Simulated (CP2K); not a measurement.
# C12H30NO3SiTa (SMILES CC(C)[O][Ta](=[N][Si](C)(C)C)([O]C(C)C)[O]C(C)C): GFN1-xTB

What is the energy change on altering one bond length of C12H30NO3SiTa at GFN1-xTB? 

The calculation is run with CP2K 2026.2.

7 further runs of the same task are left out: 3 that didn't finish, 4 set aside as unsound or not needed.

## Step 1: Starting point

C12H30NO3SiTa: 48 atoms, total charge 0, spin state singlet. SMILES: `CC(C)[O][Ta](=[N][Si](C)(C)C)([O]C(C)C)[O]C(C)C`. Geometry: a GFN2-xTB relaxation, a rough one for these elements and not checked as a minimum. This is one conformer, not always the lowest.

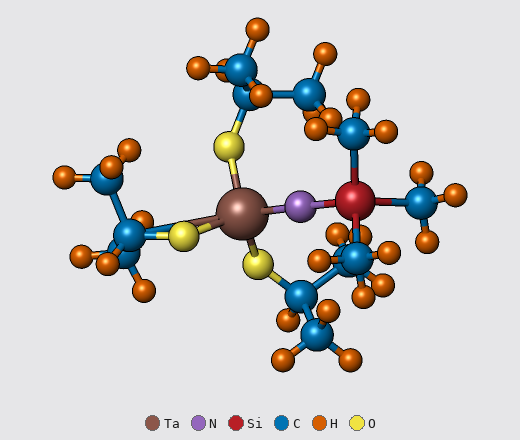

The structure, seen from a chosen angle (tantalum brown, nitrogen purple, silicon red, carbon blue, hydrogen orange, oxygen yellow).

## Step 2: Energy and gradient at GFN1-xTB

Input file mol.inp:

```
&GLOBAL
 PROJECT_NAME mol
 RUN_TYPE ENERGY_FORCE
 PRINT_LEVEL MEDIUM
&END GLOBAL

&FORCE_EVAL
 METHOD QS
 &DFT
  CHARGE 0
  MULTIPLICITY 1
  &QS
   METHOD XTB
   EPS_DEFAULT 1.0E-10
   &XTB
    GFN_TYPE TBLITE
    &TBLITE
     METHOD GFN1
    &END TBLITE
    CHECK_ATOMIC_CHARGES F
   &END XTB
  &END QS
  &POISSON
   PERIODIC NONE
   POISSON_SOLVER ANALYTIC
  &END POISSON
  &SCF
   SCF_GUESS ATOMIC
   EPS_SCF 1.0E-07
   MAX_SCF 150
   ADDED_MOS 8
   &DIAGONALIZATION
    ALGORITHM STANDARD
   &END DIAGONALIZATION
   &MIXING
    METHOD DIRECT_P_MIXING
    ALPHA 0.4
   &END MIXING
   &SMEAR ON
    METHOD FERMI_DIRAC
    ELECTRONIC_TEMPERATURE [K] 300
   &END SMEAR
  &END SCF
  &PRINT
   &MOMENTS
    PERIODIC F
    REFERENCE COM
    MAX_MOMENT 1
   &END MOMENTS
   &MO ON
    ENERGIES T
    OCCUPATION_NUMBERS T
    NDIGITS 6
    &EACH
     QS_SCF 0
    &END EACH
    ADD_LAST NUMERIC
   &END MO
   &HIRSHFELD OFF
   &END HIRSHFELD
  &END PRINT
 &END DFT
 &SUBSYS
  &CELL
   ABC [angstrom] 19 17.9 17
   PERIODIC NONE
  &END CELL
  &COORD
   Ta     0.821200    -0.407590    -0.334240
   N     -0.880990     0.258430    -0.329160
   Si    -2.482840     0.859580    -0.339290
   C     -2.492650     2.777420    -0.250640
   C     -3.411360     0.317030    -1.925430
   C     -3.470970     0.209020     1.177460
   H     -2.100480     3.136340     0.695780
   H     -3.499120     3.169330    -0.358230
   H     -1.885990     3.203610    -1.043140
   H     -4.389930     0.781630    -1.993370
   H     -3.553760    -0.758590    -1.952370
   H     -2.847530     0.593490    -2.809980
   H     -2.959370     0.423870     2.110730
   H     -3.620480    -0.864630     1.123450
   H     -4.451220     0.672600     1.227410
   O      1.484570    -0.251380    -2.099800
   C      2.820260    -0.366310    -2.475840
   C      3.540970     0.966950    -2.240380
   C      3.502290    -1.492400    -1.688300
   H      2.853300    -0.608510    -3.553600
   H      3.492520     1.217690    -1.179640
   H      4.582010     0.901830    -2.548630
   H      3.048580     1.754870    -2.806820
   H      2.918950    -2.408970    -1.782600
   H      3.565850    -1.220190    -0.632860
   H      4.506850    -1.673880    -2.065820
   O      1.856950     0.579630     0.907000
   C      1.700540     1.679400     1.757100
   C      1.404420     2.937350     0.932900
   C      0.567190     1.412210     2.752620
   H      2.648420     1.816040     2.309040
   H      0.505060     2.758150     0.343650
   H      1.254950     3.792950     1.586440
   H      2.232030     3.150270     0.258860
   H      0.787510     0.517810     3.332210
   H     -0.352490     1.251100     2.190260
   H      0.447830     2.254250     3.429630
   O      0.794960    -2.208550     0.247660
   C     -0.141950    -3.146950     0.686170
   C     -0.796660    -2.657380     1.982110
   C     -1.199600    -3.374760    -0.399340
   H      0.393610    -4.094050     0.881030
   H     -1.282840    -1.703010     1.781060
   H     -1.526660    -3.379570     2.338630
   H     -0.037230    -2.513080     2.748250
   H     -0.724520    -3.730820    -1.311660
   H     -1.690610    -2.423910    -0.607230
   H     -1.931590    -4.108370    -0.071060
  &END COORD
  &TOPOLOGY
   &CENTER_COORDINATES
   &END CENTER_COORDINATES
  &END TOPOLOGY
 &END SUBSYS
 &PRINT
  &FORCES ON
  &END FORCES
 &END PRINT
&END FORCE_EVAL
```

The run is started by

```console
$ OMP_NUM_THREADS=1 cp2k.psmp -i mol.inp > mol.out 2>&1
```

Output:

```text
CP2K| version string:                                       CP2K version 2026.2
[...]
 GLOBAL| Method name                                                        CP2K
[...]
 GLOBAL| Run type                                                   ENERGY_FORCE
[...]
                             - Atoms:                                         48
[...]
                             - Spherical basis functions:                    142
[...]
 Number of electrons:                                                        110
[...]
  *** SCF run converged in    18 steps ***
[...]
  Fermi energy:                                                -0.26580986040732
[...]
 TB_DIPOLE| Moment [Debye]          2.97351382      -1.00083165       0.70391149
 TB_DIPOLE| Derivative [a.u.]       0.00000000       0.00000000       0.00000000
[...]
 ENERGY| Total FORCE_EVAL ( QS ) energy [hartree]            -62.917609496299420
 FORCES| Atomic forces [hartree/bohr]
 FORCES|   Atom     x               y               z               |f|
 FORCES|      1  9.50252461E-03 -3.69409379E-03  5.06090239E-03   1.13823124E-02
 FORCES|      2 -6.29241972E-03  1.95522913E-03 -6.86391074E-04   6.62484714E-03
 FORCES|      3  9.83994080E-03 -3.99955442E-03  2.52967832E-03   1.09187977E-02
 FORCES|      4  1.28086718E-04 -9.13939644E-03 -8.10530249E-04   9.17616111E-03
 FORCES|      5  4.51764180E-03  2.50690582E-03  7.37631910E-03   9.00576191E-03
 FORCES|      6  4.28262742E-03  3.13895575E-03 -7.13977941E-03   8.89777449E-03
 FORCES|      7  1.84598327E-03  4.30101011E-03  3.91128441E-03   6.09954818E-03
 FORCES|      8 -4.12996904E-03  4.61857841E-03 -2.99453541E-04   6.20303017E-03
 FORCES|      9  2.62030150E-03  5.28930144E-03 -3.23082033E-03   6.72910764E-03
 FORCES|     10 -5.25635478E-03  9.89712553E-04 -2.83665468E-03   6.05437084E-03
 FORCES|     11 -1.89813139E-03 -5.50836642E-03 -2.60211158E-03   6.38090809E-03
 FORCES|     12  6.94096248E-04  5.20278416E-04 -7.05875020E-03   7.11185022E-03
 FORCES|     13  6.37119570E-04 -6.71667417E-05  5.91332752E-03   5.94793032E-03
[...]
```

It took 0.5 s on 1 thread of Arm Neoverse V1, shared host.

## Step 3: The distorted shape

Input file gas.inp:

```
&GLOBAL
  PROJECT gas
  RUN_TYPE ENERGY_FORCE
  PRINT_LEVEL MEDIUM
&END GLOBAL

&FORCE_EVAL
  METHOD QUICKSTEP
  &DFT
    &QS
      METHOD XTB
      EPS_DEFAULT 1.0E-10
      &XTB
        GFN_TYPE TBLITE
        &TBLITE
          METHOD GFN1
        &END TBLITE
        CHECK_ATOMIC_CHARGES F
      &END XTB
    &END QS
    &POISSON
      PERIODIC NONE
      POISSON_SOLVER ANALYTIC
    &END POISSON
    &SCF
      SCF_GUESS ATOMIC
      EPS_SCF 1.0E-07
      MAX_SCF 150
      ADDED_MOS 8
      &DIAGONALIZATION
        ALGORITHM STANDARD
      &END DIAGONALIZATION
      &MIXING
        METHOD DIRECT_P_MIXING
        ALPHA 0.4
      &END MIXING
      &SMEAR ON
        METHOD FERMI_DIRAC
        ELECTRONIC_TEMPERATURE [K] 300
      &END SMEAR
    &END SCF
    &PRINT
      &MOMENTS
        PERIODIC F
        REFERENCE COM
        MAX_MOMENT 1
      &END MOMENTS
      &MO ON
        ENERGIES T
        OCCUPATION_NUMBERS T
        NDIGITS 6
        &EACH
          QS_SCF 0
        &END EACH
        ADD_LAST NUMERIC
      &END MO
      &HIRSHFELD OFF
      &END HIRSHFELD
    &END PRINT
  &END DFT
  &SUBSYS
    &CELL
      ABC 19.7 17.9 17
      PERIODIC NONE
    &END CELL
    &COORD
      Ta     0.196547    -0.368516    -0.149281
      N     -1.505643     0.297504    -0.144201
      Si    -3.107493     0.898654    -0.154331
      C     -3.117303     2.816494    -0.065681
      C     -4.036013     0.356104    -1.740471
      C     -4.095623     0.248094     1.362419
      H     -2.725133     3.175414     0.880739
      H     -4.123773     3.208404    -0.173271
      H     -2.510643     3.242684    -0.858181
      H     -5.014583     0.820704    -1.808411
      H     -4.178413    -0.719516    -1.767411
      H     -3.472183     0.632564    -2.625021
      H     -3.584023     0.462944     2.295689
      H     -4.245133    -0.825556     1.308409
      H     -5.075873     0.711674     1.412369
      O      0.859917    -0.212306    -1.914841
      C      2.195607    -0.327236    -2.290881
      C      2.916317     1.006024    -2.055421
      C      2.877637    -1.453326    -1.503341
      H      2.228647    -0.569436    -3.368641
      H      2.867867     1.256764    -0.994681
      H      4.582010     0.901830    -2.548630
      H      2.423927     1.793944    -2.621861
      H      2.294297    -2.369896    -1.597641
      H      2.941197    -1.181116    -0.447901
      H      3.882197    -1.634806    -1.880861
      O      1.232297     0.618704     1.091959
      C      1.075887     1.718474     1.942059
      C      0.779767     2.976424     1.117859
      C     -0.057463     1.451284     2.937579
      H      2.023767     1.855114     2.493999
      H     -0.119593     2.797224     0.528609
      H      0.630297     3.832024     1.771399
      H      1.607377     3.189344     0.443819
      H      0.162857     0.556884     3.517169
      H     -0.977143     1.290174     2.375219
      H     -0.176823     2.293324     3.614589
      O      0.170307    -2.169476     0.432619
      C     -0.766603    -3.107876     0.871129
      C     -1.421313    -2.618306     2.167069
      C     -1.824253    -3.335686    -0.214381
      H     -0.231043    -4.054976     1.065989
      H     -1.907493    -1.663936     1.966019
      H     -2.151313    -3.340496     2.523589
      H     -0.661883    -2.474006     2.933209
      H     -1.349173    -3.691746    -1.126701
      H     -2.315263    -2.384836    -0.422271
      H     -2.556243    -4.069296     0.113899
    &END COORD
    &TOPOLOGY
      &CENTER_COORDINATES
      &END CENTER_COORDINATES
    &END TOPOLOGY
  &END SUBSYS
  &PRINT
    &FORCES ON
    &END FORCES
  &END PRINT
&END FORCE_EVAL
```

The run is started by

```console
$ OMP_NUM_THREADS=1 cp2k.psmp -i gas.inp > gas.out 2>&1
```

Output:

```text
CP2K| version string:                                       CP2K version 2026.2
[...]
 GLOBAL| Method name                                                        CP2K
[...]
 GLOBAL| Run type                                                   ENERGY_FORCE
[...]
                             - Atoms:                                         48
[...]
                             - Spherical basis functions:                    142
[...]
 Number of electrons:                                                        110
[...]
  *** SCF run converged in    18 steps ***
[...]
  Fermi energy:                                                -0.28573970095665
[...]
 TB_DIPOLE| Moment [Debye]          2.33115440      -1.08757706       0.95940701
 TB_DIPOLE| Derivative [a.u.]       0.00000000       0.00000000       0.00000000
[...]
 ENERGY| Total FORCE_EVAL ( QS ) energy [hartree]            -62.824680756189828
 FORCES| Atomic forces [hartree/bohr]
 FORCES|   Atom     x               y               z               |f|
 FORCES|      1  9.15600389E-03 -3.81672499E-03  6.74352351E-03   1.19947866E-02
 FORCES|      2 -5.64398294E-03  1.70673849E-03 -7.37916839E-04   5.94239185E-03
 FORCES|      3  9.31151420E-03 -3.79996094E-03  2.52818166E-03   1.03699422E-02
 FORCES|      4  1.82951596E-04 -9.19804362E-03 -8.11027359E-04   9.23554239E-03
 FORCES|      5  4.59128877E-03  2.49460863E-03  7.40805563E-03   9.06544500E-03
 FORCES|      6  4.36802548E-03  3.12387821E-03 -7.16883000E-03   8.95714157E-03
 FORCES|      7  1.84428189E-03  4.30615078E-03  3.91105521E-03   6.10251285E-03
 FORCES|      8 -4.12237939E-03  4.60095517E-03 -2.99939055E-04   6.18488187E-03
 FORCES|      9  2.61954148E-03  5.29889517E-03 -3.23358737E-03   6.73768320E-03
 FORCES|     10 -5.24076646E-03  9.90940606E-04 -2.82350357E-03   6.03487935E-03
 FORCES|     11 -1.90217469E-03 -5.50972559E-03 -2.60645120E-03   6.38505540E-03
 FORCES|     12  6.90117061E-04  5.20900863E-04 -7.06925164E-03   7.12193218E-03
 FORCES|     13  6.31269916E-04 -6.75492773E-05  5.92062578E-03   5.95456751E-03
[...]
```

Wall time 0.48 s (1 thread of Arm Neoverse V1, shared host).

## Step 4: What came out

Level: GFN1-xTB.

| quantity | value |
| --- | --- |
| first shape: total energy | -62.91761 Eh |
| first shape: dipole moment (from atomic charges alone) | 3.22 D |
| first shape: HOMO energy | -9.79 eV |
| first shape: LUMO energy | -6.37 eV |
| first shape: HOMO–LUMO gap | 3.42 eV |
| first shape: dispersion energy | -76.98 kJ/mol |
| first shape: largest force on an atom | 0.585 eV/Å |
| distorted shape: total energy | -62.82468 Eh |
| distorted shape: dipole moment (from atomic charges alone) | 2.75 D |
| distorted shape: HOMO energy | -9.84 eV |
| distorted shape: LUMO energy | -6.92 eV |
| distorted shape: HOMO–LUMO gap | 2.93 eV |
| distorted shape: dispersion energy | -78.00 kJ/mol |
| distorted shape: largest force on an atom | 4.591 eV/Å |
| energy change with the C18–H22 bond stretched from 1.088 to 1.740 Å | 2.529 eV |

In words: One bond (distorted shape) is far stretched, which a spin-restricted single reference describes badly. With the C18–H22 bond stretched from 1.088 to 1.740 Å the energy rises by 2.53 eV (244 kJ/mol). The first shape isn't relaxed at this level, so the change isn't measured from a minimum. A restricted reference can't describe the breaking bond well at this length. The largest force (first shape) is 0.59 eV/Å: the shape isn't a stationary point for this species at this level. The dipole (first shape) comes from point charges on the atoms alone, without atomic dipoles, so it is partial. The dipole (distorted shape) comes from point charges on the atoms alone, without atomic dipoles, so it is partial.
